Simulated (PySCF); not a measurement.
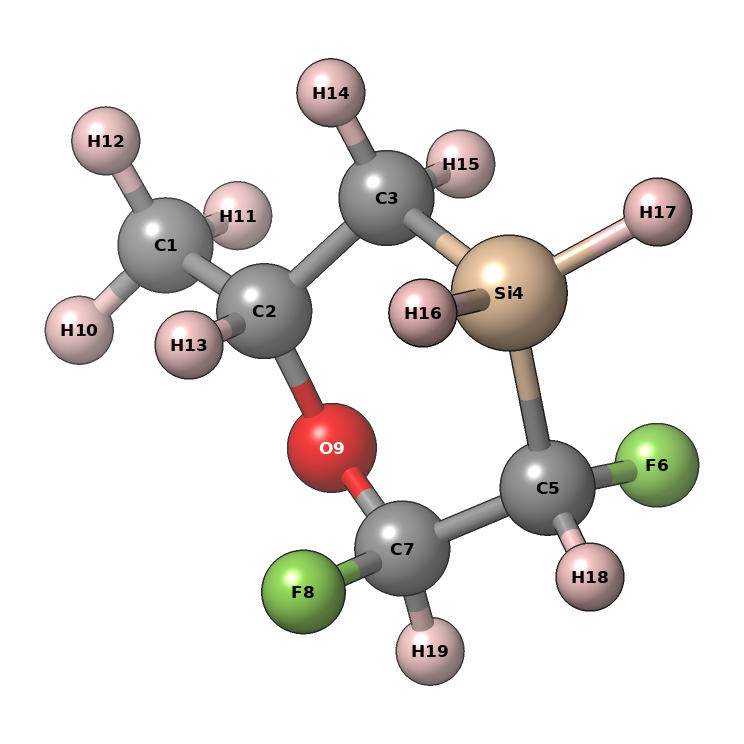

Distant atoms are faded towards the background colour. The computed structure is the end point of a PBE0-D3(BJ)/def2-SVP optimisation. No frequency run is at hand to confirm it as a minimum.

Find the stereocentres and stereogenic double bonds.

Centres: C2, C5, C7.

What are the Cahn–Ingold–Prelog descriptors?

C2: R (priorities O9 > C3 > C1 > H13); C5: S (priorities Si4 > F6 > C7 > H18); C7: R (priorities F8 > O9 > C5 > H19).

Give a SMILES with the stereochemistry.

C[C@@H]1C[SiH2][C@H](F)[C@@H](F)O1

The PBE0-D3(BJ)/def2-SVP geometry optimisation behind this (19 atoms in its input) took 3 min of wall time on one thread of Arm Neoverse N1, with a peak memory of 0.76 GiB. The host was shared with other jobs, which can slow a run.
